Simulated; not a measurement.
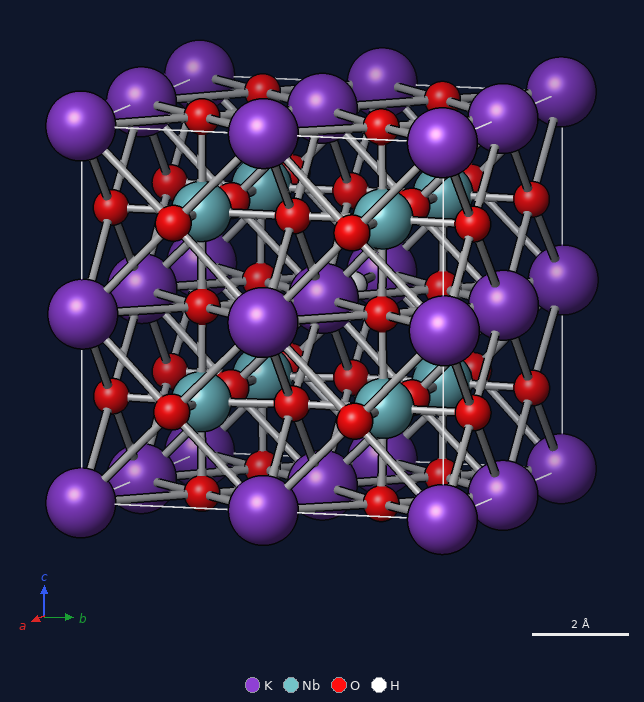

Fig. 1: The structure as given in the input (ball-and-stick view of the cell of the calculation, seen slightly off an axis).

**Geometry relaxation, with input and output: K$_{8}$Nb$_{8}$O$_{24}$H (part 1 of 3)**

The run: geometry relaxation of K$_{8}$Nb$_{8}$O$_{24}$H (defect cell, 41 atoms in the cell). Method and program: DFT, PBEsol, PAW, plane waves.

## Input file
```yaml
crystal:
  lattice:
    - [7.972960, 0.000000, 0.000000]
    - [0.000000, 7.972960, 0.000000]
    - [0.000000, 0.000000, 7.972960]
  atoms:
    - { symbol: K, position: [0.000592, 0.997498, 0.999731] }
    - { symbol: K, position: [0.000996, 0.003075, 0.500865] }
    - { symbol: K, position: [0.998159, 0.501601, 0.001501] }
    - { symbol: K, position: [0.001007, 0.501231, 0.500623], spin: 0.143 }
    - { symbol: K, position: [0.503897, 0.001729, 0.997110] }
    - { symbol: K, position: [0.499980, 0.001855, 0.500998] }
    - { symbol: K, position: [0.499802, 0.500844, 0.001486] }
    - { symbol: K, position: [0.496173, 0.502180, 0.496713], spin: 0.143 }
    - { symbol: Nb, position: [0.250703, 0.253447, 0.245181] }
    - { symbol: Nb, position: [0.251153, 0.251098, 0.749016] }
    - { symbol: Nb, position: [0.247172, 0.749335, 0.250805] }
    - { symbol: Nb, position: [0.253015, 0.753060, 0.750643] }
    - { symbol: Nb, position: [0.746102, 0.246726, 0.244657] }
    - { symbol: Nb, position: [0.750551, 0.248570, 0.750247] }
    - { symbol: Nb, position: [0.749394, 0.753006, 0.250167] }
    - { symbol: Nb, position: [0.748766, 0.750203, 0.752389] }
    - { symbol: O, position: [0.251132, 0.253822, 0.001084] }
    - { symbol: O, position: [0.249878, 0.247096, 0.499454], spin: 0.143 }
    - { symbol: O, position: [0.248866, 0.750549, 0.002474] }
    - { symbol: O, position: [0.249940, 0.751603, 0.500179], spin: 0.143 }
    - { symbol: O, position: [0.746886, 0.249262, 0.001563] }
    - { symbol: O, position: [0.748272, 0.250366, 0.498254] }
    - { symbol: O, position: [0.748608, 0.745415, 0.996719] }
    - { symbol: O, position: [0.752971, 0.748030, 0.500650] }
    - { symbol: O, position: [0.999396, 0.248609, 0.251642] }
    - { symbol: O, position: [0.995700, 0.251696, 0.752204] }
    - { symbol: O, position: [0.995254, 0.753439, 0.249024] }
    - { symbol: O, position: [0.998250, 0.746481, 0.748975] }
    - { symbol: O, position: [0.496916, 0.247191, 0.248513] }
    - { symbol: O, position: [0.505748, 0.252371, 0.746115] }
    - { symbol: O, position: [0.502341, 0.749296, 0.244686] }
    - { symbol: O, position: [0.502823, 0.749511, 0.753101] }
    - { symbol: O, position: [0.251241, 0.998234, 0.247673] }
    - { symbol: O, position: [0.253658, 0.998537, 0.748709] }
    - { symbol: O, position: [0.247532, 0.498635, 0.252510], spin: 0.143 }
    - { symbol: O, position: [0.248453, 0.496872, 0.748770], spin: 0.143 }
    - { symbol: O, position: [0.749846, 0.000115, 0.249055] }
    - { symbol: O, position: [0.750387, 0.999470, 0.749772] }
    - { symbol: O, position: [0.750117, 0.499541, 0.251004] }
    - { symbol: O, position: [0.747234, 0.501769, 0.749019] }
    - { symbol: H, position: [0.250441, 0.504994, 0.498994], spin: 0.143 }
  symmetry: { detect: false }
kpoints:
  mp_grid: { grid: [1, 1, 1], shift: [0.25, 0.25, 0.25] }
hamiltonian:
  xc: pbesol
magnetization:
  spin_polarized: true
scf:
  occupations: { method: fermi_dirac, width: 0.01 }
relax:
  f_tol: 0.03
  max_steps: 80
  escape_saddle: false
  adjacent_minimum: "off"
output:
  forces: true
  eigenvalues: true
  populations: true
```

Hardware: 8 threads of Intel Xeon, 14 GiB of memory available, shared host.

Command:
```bash
dft run in.yaml --threads 8 --pin off --max-ram 13300MiB --runs-dir r --events-out ev --progress --plain
```

## What the program printed
```
Pseudopotentials: kind: paw
Functional definition: PBEsol
  exchange = pbesol_x
  correlation = pbesol_c
Crystal: 41 atoms, lattice volume = 506.826 Å³
Basis set: ecut = 420 eV, 9843 PW (Γ), exchange–correlation on 108×108×108 points (8 copies of the dense FFT grid, shifted against one another)
Bands: 203, of which v1, the nominal top of the filled ones, is band 161 counted from 1 (160 counted from 0)
Symmetry: 1 space group operations
k-points: 1
Non-local potential: K, projectors of the file, l = 0: 3, l = 1: 2, l = 2: 2
Non-local potential: Nb, projectors of the file, l = 0: 3, l = 1: 2, l = 2: 2, l = 3: 1
Non-local potential: O, projectors of the file, l = 0: 2, l = 1: 2, l = 2: 1
Non-local potential: H, projectors of the file, l = 0: 2, l = 1: 1
PAW form: soft (Blöchl's): semilocal exchange-correlation on the pseudo side does not see the compensation charge
PAW frozen core: K, regenerated for the run's functional, and the local potential with it (the file was generated under x = pbe(κ = 0.804, μ = 0.2195149727645171), c = pbe(β = 0.06672455060314922))
PAW frozen core: Nb, regenerated for the run's functional, and the local potential with it (the file was generated under x = pbe(κ = 0.804, μ = 0.2195149727645171), c = pbe(β = 0.06672455060314922))
PAW frozen core: O, regenerated for the run's functional, and the local potential with it (the file was generated under x = pbe(κ = 0.804, μ = 0.2195149727645171), c = pbe(β = 0.06672455060314922))
PAW one-centre angular grid: K, 110 points (default); XC on 64 Gauss nodes
PAW one-centre angular grid: Nb, 590 points (default); XC on 64 Gauss nodes
PAW one-centre angular grid: O, 110 points (default); XC on 64 Gauss nodes
PAW one-centre angular grid: H, 110 points (default); XC on 64 Gauss nodes
Initial density: superposition of atomic densities (chi_scale 0.1, normalization cell, long waves kept (reshape's long-wave potential 0.02 eV rms))
Starting moments: Σ|m| = 1.001 μB on 7 of 41 sites
Initial wavefunctions: pseudopotential atomic-orbital guess
Functional: x = pbesol(κ = 0.804, μ = 0.12345679012345678), c = pbesol(β = 0.046)
SCF iter   1: F=—  HF=-61610.680570 eV  |F-HF|=—  |Δ(HF+E_count)|=         —  Δρ=3.79e-2 (↑3.79e-2 ↓3.66e-2)  dr2=3.70e1  dr2_m=1.22e-1  M=1.000 μB ∫|m|=1.053 μB  β_m=0.30  ethr=3.10e-3  ⟨swp⟩=6.0  Hψ=1684  notcnv=0  defer=12
Mixer restart at iter 1: flushing history
preconditioner: auto → Resta (q_TF=auto, 2.528 Å⁻¹)  ε∞=4.6  [insulator: Δε(μ)=0.306 eV  Ē_g=13.535 eV  σ=0.010 eV  W_gap=1.00  n_scr=146 (ndim 8)  ℏωp=25.6 eV  f_vac=0.000  D(μ)=0.00/eV (n_scr^D=0)  ε∞_Penn≈4.6]
spin=Collinear: Resta preconditioning applied to the charge; magnetization (m = ρ↑ − ρ↓) channel mixes plain (no charge-response kernel on spin).
SCF iter   2: F=—  HF=-61605.697929 eV  |F-HF|=—  |Δ(HF+E_count)|=    4.98e0  Δρ=2.46e-2 (↑2.46e-2 ↓2.38e-2)  dr2=1.37e1  dr2_m=9.24e-2  M=1.000 μB ∫|m|=1.052 μB  β_m=0.49  ethr=3.10e-3  ⟨swp⟩=2.0  Hψ=616  notcnv=0  defer=72
SCF iter   3: F=—  HF=-61606.060458 eV  |F-HF|=—  |Δ(HF+E_count)|=   3.63e-1  Δρ=8.71e-3 (↑7.55e-3 ↓8.71e-3)  dr2=1.44e0  dr2_m=2.18e-2  M=1.000 μB ∫|m|=1.057 μB  β_m=0.58  ethr=3.10e-3  ⟨swp⟩=2.0  Hψ=676  notcnv=0  defer=72
SCF iter   4: F=—  HF=-61606.602399 eV  |F-HF|=—  |Δ(HF+E_count)|=   5.42e-1  Δρ=3.41e-3 (↑3.26e-3 ↓3.41e-3)  dr2=1.89e-1  dr2_m=3.95e-3  M=1.000 μB ∫|m|=1.074 μB  β_m=0.72  ethr=4.47e-4  ⟨swp⟩=2.0  Hψ=735  notcnv=0  defer=73
SCF iter   5: F=—  HF=-61606.585835 eV  |F-HF|=—  |Δ(HF+E_count)|=         —  Δρ=1.66e-3 (↑1.66e-3 ↓1.65e-3)  dr2=5.09e-2  dr2_m=1.67e-3  M=1.000 μB ∫|m|=1.083 μB  β_m=0.72  ethr=5.88e-5  ⟨swp⟩=2.0  Hψ=563  notcnv=0  defer=73
Mixer restart at iter 5: flushing history
SCF iter   6: F=—  HF=-61606.584643 eV  |F-HF|=—  |Δ(HF+E_count)|=   1.19e-3  Δρ=1.44e-3 (↑1.44e-3 ↓1.31e-3)  dr2=3.67e-2  dr2_m=1.62e-4  M=1.000 μB ∫|m|=1.090 μB  β_m=0.59  ethr=1.59e-5  ⟨swp⟩=2.0  Hψ=659  notcnv=0  defer=73
SCF iter   7: F=—  HF=-61606.579269 eV  |F-HF|=—  |Δ(HF+E_count)|=   5.37e-3  Δρ=4.56e-4 (↑4.56e-4 ↓4.36e-4)  dr2=3.29e-3  dr2_m=1.91e-4  M=1.000 μB ∫|m|=1.089 μB  β_m=0.76  ethr=1.14e-5  ⟨swp⟩=2.0  Hψ=676  notcnv=0  defer=73
SCF iter   8: F=—  HF=-61606.573515 eV  |F-HF|=—  |Δ(HF+E_count)|=   5.75e-3  Δρ=2.09e-4 (↑2.06e-4 ↓2.09e-4)  dr2=6.78e-4  dr2_m=1.66e-5  M=1.000 μB ∫|m|=1.091 μB  β_m=0.66  ethr=1.03e-6  ⟨swp⟩=2.0  Hψ=683  notcnv=0  defer=73
SCF iter   9: F=—  HF=-61606.573507 eV  |F-HF|=—  |Δ(HF+E_count)|=   8.13e-6  Δρ=4.49e-5 (↑4.49e-5 ↓4.49e-5)  dr2=2.69e-5  dr2_m=3.87e-7  M=1.000 μB ∫|m|=1.092 μB  β_m=0.73  ethr=2.11e-7  ⟨swp⟩=2.0  Hψ=646  notcnv=0  defer=73
SCF iter  10: F=-61606.573505 eV  HF=-61606.573518 eV  |F-HF|=1.37e-5  |Δ(HF+E_count)|=   1.19e-5  Δρ=3.31e-5 (↑3.31e-5 ↓3.08e-5)  dr2=1.77e-5  dr2_m=1.08e-7  M=1.000 μB ∫|m|=1.092 μB  ethr=7.01e-9  ⟨swp⟩=12.0  Hψ=2201  notcnv=0
SCF 1 converged in 10 iterations: F = -61606.573505 eV  dr2 = 1.77e-5
  greatest PAW one-centre occupation: 0.998 electrons in one spin orbital (limit 2), on the Nb atom at site 15 (counted from 0), in its partial waves of l = 0
relax step   1: F+E_penalty+E_count = -61606.57350469 eV  Δ(F+E_penalty+E_count) = +0.000e0 eV  max|allowed force component| = 1.672e0 eV/Å  Δτ_max = 0.0000 Å  (10 SCF iters, dr2 threshold 2.25e-5 eV, accepted)
Initial density: handed on by an earlier stage of this run
Starting moments: Σ|m| = 1.001 μB on 7 of 41 sites; this step starts from the density that it was given
Initial wavefunctions: those handed on with the density
iter 1 solved again at ethr=8.26e-4 eV; its pass at ethr=3.10e-3 eV (dr2=2.65e0 eV) is discarded
SCF iter   1: F=—  HF=-61607.435700 eV  |F-HF|=—  |Δ(HF+E_count)|=         —  Δρ=1.08e-2 (↑1.08e-2 ↓4.80e-3)  dr2=2.15e0  dr2_m=1.06e-1  M=0.979 μB ∫|m|=1.133 μB  β_m=0.30  ethr=8.26e-4  ⟨swp⟩=2.5  Hψ=1354  notcnv=0  defer=62
preconditioner: auto → Resta (q_TF=auto, 2.528 Å⁻¹)  ε∞=5.2  [insulator: Δε(μ)=0.090 eV  Ē_g=12.491 eV  σ=0.010 eV  W_gap=0.98  n_scr=146 (ndim 8)  ℏωp=25.6 eV  f_vac=0.012  D(μ)=2.16/eV (n_scr^D=6)  ε∞_Penn≈5.2]
spin=Collinear: Resta preconditioning applied to the charge; magnetization (m = ρ↑ − ρ↓) channel mixes plain (no charge-response kernel on spin).
SCF iter   2: F=—  HF=-61607.200932 eV  |F-HF|=—  |Δ(HF+E_count)|=   2.35e-1  Δρ=3.05e-3 (↑3.05e-3 ↓2.79e-3)  dr2=3.04e-1  dr2_m=5.61e-3  M=1.000 μB ∫|m|=1.128 μB  β_m=0.37  ethr=6.71e-4  ⟨swp⟩=2.5  Hψ=610  notcnv=0  defer=62
SCF iter   3: F=—  HF=-61607.141973 eV  |F-HF|=—  |Δ(HF+E_count)|=   5.90e-2  Δρ=1.41e-3 (↑1.23e-3 ↓1.41e-3)  dr2=5.68e-2  dr2_m=7.98e-4  M=1.000 μB ∫|m|=1.125 μB  β_m=0.50  ethr=9.46e-5  ⟨swp⟩=2.5  Hψ=646  notcnv=0  defer=70
SCF iter   4: F=—  HF=-61607.127967 eV  |F-HF|=—  |Δ(HF+E_count)|=   1.40e-2  Δρ=6.33e-4 (↑6.33e-4 ↓4.92e-4)  dr2=6.72e-3  dr2_m=2.60e-4  M=1.000 μB ∫|m|=1.124 μB  β_m=0.58  ethr=1.77e-5  ⟨swp⟩=2.0  Hψ=614  notcnv=0  defer=70
SCF iter   5: F=—  HF=-61607.126728 eV  |F-HF|=—  |Δ(HF+E_count)|=   1.24e-3  Δρ=3.05e-4 (↑3.05e-4 ↓2.19e-4)  dr2=1.03e-3  dr2_m=5.65e-5  M=1.000 μB ∫|m|=1.122 μB  β_m=0.63  ethr=2.09e-6  ⟨swp⟩=2.0  Hψ=642  notcnv=0  defer=70
SCF iter   6: F=—  HF=-61607.126698 eV  |F-HF|=—  |Δ(HF+E_count)|=   2.98e-5  Δρ=1.42e-4 (↑1.42e-4 ↓1.01e-4)  dr2=2.75e-4  dr2_m=1.14e-5  M=1.000 μB ∫|m|=1.121 μB  β_m=0.61  ethr=3.20e-7  ⟨swp⟩=2.0  Hψ=654  notcnv=0  defer=70
iter 7 did not close the SCF: its close was put off for a magnetic moment that had not settled (scf_convergence_deferred on its scf_iter line)
relax step   2: F+E_penalty+E_count = -61607.12671490 eV  Δ(F+E_penalty+E_count) = -5.532e-1 eV  max|allowed force component| = 3.372e-1 eV/Å  Δτ_max = 0.1950 Å  (8 SCF iters, dr2 threshold 1.00e-4 eV, accepted)
preconditioner: auto → Resta (q_TF=auto, 2.528 Å⁻¹)  ε∞=5.2  [insulator: Δε(μ)=0.472 eV  Ē_g=12.481 eV  σ=0.010 eV  W_gap=1.00  n_scr=146 (ndim 8)  ℏωp=25.6 eV  f_vac=0.013  D(μ)=0.00/eV (n_scr^D=0)  ε∞_Penn≈5.2]
spin=Collinear: Resta preconditioning applied to the charge; magnetization (m = ρ↑ − ρ↓) channel mixes plain (no charge-response kernel on spin).
relax step   3: F+E_penalty+E_count = -61607.15938328 eV  Δ(F+E_penalty+E_count) = -3.267e-2 eV  max|allowed force component| = 2.824e-1 eV/Å  Δτ_max = 0.0243 Å  (6 SCF iters, dr2 threshold 7.11e-6 eV, accepted)
preconditioner: auto → Resta (q_TF=auto, 2.528 Å⁻¹)  ε∞=5.2  [insulator: Δε(μ)=0.443 eV  Ē_g=12.487 eV  σ=0.010 eV  W_gap=1.00  n_scr=146 (ndim 8)  ℏωp=25.6 eV  f_vac=0.013  D(μ)=0.00/eV (n_scr^D=0)  ε∞_Penn≈5.2]
spin=Collinear: Resta preconditioning applied to the charge; magnetization (m = ρ↑ − ρ↓) channel mixes plain (no charge-response kernel on spin).
relax step   4: F+E_penalty+E_count = -61607.19766185 eV  Δ(F+E_penalty+E_count) = -3.828e-2 eV  max|allowed force component| = 4.107e-1 eV/Å  Δτ_max = 0.0776 Å  (7 SCF iters, dr2 threshold 4.98e-6 eV, accepted)
preconditioner: auto → Resta (q_TF=auto, 2.528 Å⁻¹)  ε∞=5.2  [insulator: Δε(μ)=0.309 eV  Ē_g=12.510 eV  σ=0.010 eV  W_gap=1.00  n_scr=146 (ndim 8)  ℏωp=25.6 eV  f_vac=0.012  D(μ)=0.00/eV (n_scr^D=0)  ε∞_Penn≈5.2]
spin=Collinear: Resta preconditioning applied to the charge; magnetization (m = ρ↑ − ρ↓) channel mixes plain (no charge-response kernel on spin).
relax step   5: F+E_penalty+E_count = -61607.36744105 eV  Δ(F+E_penalty+E_count) = -1.698e-1 eV  max|allowed force component| = 8.103e-1 eV/Å  Δτ_max = 0.1953 Å  (7 SCF iters, dr2 threshold 1.00e-4 eV, accepted)
preconditioner: auto → Resta (q_TF=auto, 2.528 Å⁻¹)  ε∞=5.2  [insulator: Δε(μ)=0.181 eV  Ē_g=12.550 eV  σ=0.010 eV  W_gap=1.00  n_scr=146 (ndim 8)  ℏωp=25.6 eV  f_vac=0.012  D(μ)=0.03/eV (n_scr^D=0)  ε∞_Penn≈5.2]
spin=Collinear: Resta preconditioning applied to the charge; magnetization (m = ρ↑ − ρ↓) channel mixes plain (no charge-response kernel on spin).
Mixer restart at iter 3: flushing history
relax step   6: F+E_penalty+E_count = -61607.82286052 eV  Δ(F+E_penalty+E_count) = -4.554e-1 eV  max|allowed force component| = 1.535e0 eV/Å  Δτ_max = 0.1951 Å  (7 SCF iters, dr2 threshold 1.00e-4 eV, accepted)
preconditioner: auto → Resta (q_TF=auto, 2.528 Å⁻¹)  ε∞=5.1  [insulator: Δε(μ)=0.099 eV  Ē_g=12.608 eV  σ=0.010 eV  W_gap=0.99  n_scr=146 (ndim 8)  ℏωp=25.6 eV  f_vac=0.012  D(μ)=1.46/eV (n_scr^D=0)  ε∞_Penn≈5.1]
spin=Collinear: Resta preconditioning applied to the charge; magnetization (m = ρ↑ − ρ↓) channel mixes plain (no charge-response kernel on spin).
relax step   7: F+E_penalty+E_count = -61608.51705064 eV  Δ(F+E_penalty+E_count) = -6.942e-1 eV  max|allowed force component| = 1.429e0 eV/Å  Δτ_max = 0.1951 Å  (7 SCF iters, dr2 threshold 1.00e-4 eV, accepted)
preconditioner: auto → Resta (q_TF=auto, 2.528 Å⁻¹)  ε∞=5.1  [insulator: Δε(μ)=0.082 eV  Ē_g=12.648 eV  σ=0.010 eV  W_gap=0.97  n_scr=146 (ndim 8)  ℏωp=25.6 eV  f_vac=0.013  D(μ)=3.32/eV (n_scr^D=6)  ε∞_Penn≈5.1]
spin=Collinear: Resta preconditioning applied to the charge; magnetization (m = ρ↑ − ρ↓) channel mixes plain (no charge-response kernel on spin).
relax step   8: F+E_penalty+E_count = -61608.89875017 eV  Δ(F+E_penalty+E_count) = -3.817e-1 eV  max|allowed force component| = 1.121e0 eV/Å  Δτ_max = 0.1915 Å  (7 SCF iters, dr2 threshold 1.00e-4 eV, accepted)
preconditioner: auto → Resta (q_TF=auto, 2.528 Å⁻¹)  ε∞=5.1  [insulator: Δε(μ)=0.100 eV  Ē_g=12.663 eV  σ=0.010 eV  W_gap=0.99  n_scr=146 (ndim 8)  ℏωp=25.6 eV  f_vac=0.013  D(μ)=1.35/eV (n_scr^D=0)  ε∞_Penn≈5.1]
spin=Collinear: Resta preconditioning applied to the charge; magnetization (m = ρ↑ − ρ↓) channel mixes plain (no charge-response kernel on spin).
relax step   9: F+E_penalty+E_count = -61609.08115679 eV  Δ(F+E_penalty+E_count) = -1.824e-1 eV  max|allowed force component| = 9.677e-1 eV/Å  Δτ_max = 0.2000 Å  (8 SCF iters, dr2 threshold 1.00e-4 eV, accepted)
preconditioner: auto → Resta (q_TF=auto, 2.528 Å⁻¹)  ε∞=5.1  [insulator: Δε(μ)=0.112 eV  Ē_g=12.661 eV  σ=0.010 eV  W_gap=0.99  n_scr=146 (ndim 8)  ℏωp=25.6 eV  f_vac=0.012  D(μ)=0.74/eV (n_scr^D=0)  ε∞_Penn≈5.1]
spin=Collinear: Resta preconditioning applied to the charge; magnetization (m = ρ↑ − ρ↓) channel mixes plain (no charge-response kernel on spin).
relax step  10: F+E_penalty+E_count = -61609.16128295 eV  Δ(F+E_penalty+E_count) = -8.013e-2 eV  max|allowed force component| = 8.804e-1 eV/Å  Δτ_max = 0.0659 Å  (7 SCF iters, dr2 threshold 1.00e-4 eV, accepted)
preconditioner: auto → Resta (q_TF=auto, 2.528 Å⁻¹)  ε∞=5.1  [insulator: Δε(μ)=0.126 eV  Ē_g=12.664 eV  σ=0.010 eV  W_gap=1.00  n_scr=146 (ndim 8)  ℏωp=25.6 eV  f_vac=0.012  D(μ)=0.37/eV (n_scr^D=0)  ε∞_Penn≈5.1]
spin=Collinear: Resta preconditioning applied to the charge; magnetization (m = ρ↑ − ρ↓) channel mixes plain (no charge-response kernel on spin).
```

The PBEsol relaxation behind this (41 atoms in its input) took 3.5 min of wall time on 8 threads of Intel Xeon 6975P-C. The machine was shared, and the program was a development build.
